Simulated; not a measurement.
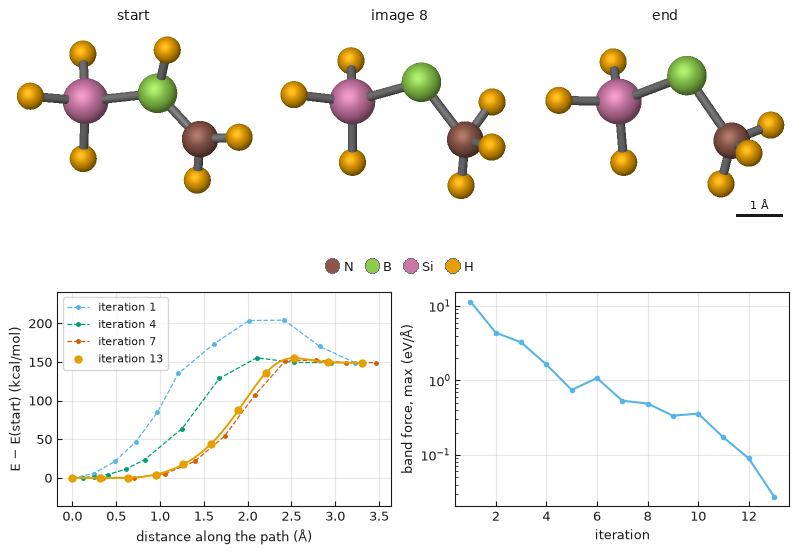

A nudged-elastic-band calculation for BSiNH6. Images are numbered from 0 (start) to 10 (end). The plot follows the band through its iterations. Style: ball-and-stick. Shown at a tilt.

Level of theory: RKS PBE-D4/STO-3G. Set-up: 9 movable images; climbing image; force threshold 0.05 eV/Å; iteration limit 60; starting path through a guess of the saddle point.

> Did the band converge, and can the barrier be trusted?

The result is final at these settings. The band converged in 13 iterations. The largest component of the band force went from 12 to 0.028 eV/Å. The climbing image converged on the top of the path. Its vibrational analysis gives one imaginary mode (1295i cm⁻¹), as a transition state must have. The first iteration put the highest image at 204.2 kcal/mol. The highest point, image 8, lies 155.0 kcal/mol above the start and 5.9 kcal/mol above the end; the end is at +149.1 kcal/mol relative to the start.

Limits of the set-up: STO-3G is a minimal basis, so the numbers are rough.

Wall time of the runs: PBE-D4/STO-3G vibrational analysis, 33 s; PBE-D4/STO-3G path search (9 atoms), 1.8 min. They ran on one thread of Arm Neoverse V2. This isn't a like-for-like benchmark. The hosts were shared, so the times are rough. The program was a development build.
